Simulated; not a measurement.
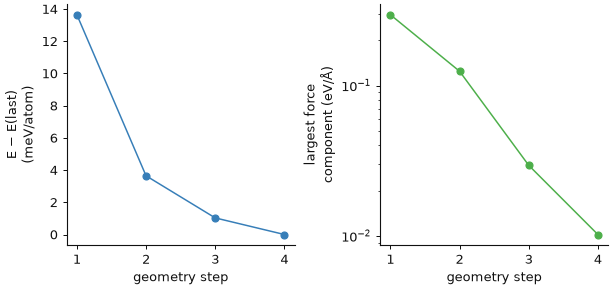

History of a geometry optimisation. The volume is held, while cell shape and atoms may move. A closing SCF on a freshly chosen basis isn't drawn.

- system: AcSe2 (P-3m1, 3 atoms in the cell)
- method: DFT PBE, scalar-relativistic, plane waves, PAW; cutoff 600 eV, 8×8×6 k-mesh, Gaussian smearing of 0.05 eV

> How did the optimisation end?

The optimisation met its thresholds at geometry 4, counting the start as the first. The energy fell by about 14 meV/atom from the first step to the last. The largest force component goes from about 0.3 eV/Å at the start to 0.01 eV/Å at the end. The cell changes shape at fixed volume (not drawn): a, b and c change by +2 %, +2 % and −4 %.

Timing: the PBE fixed-volume relaxation behind this (3 atoms in its input) needed 65 s (wall time) on 2 threads (processor not recorded). The program was a development build.
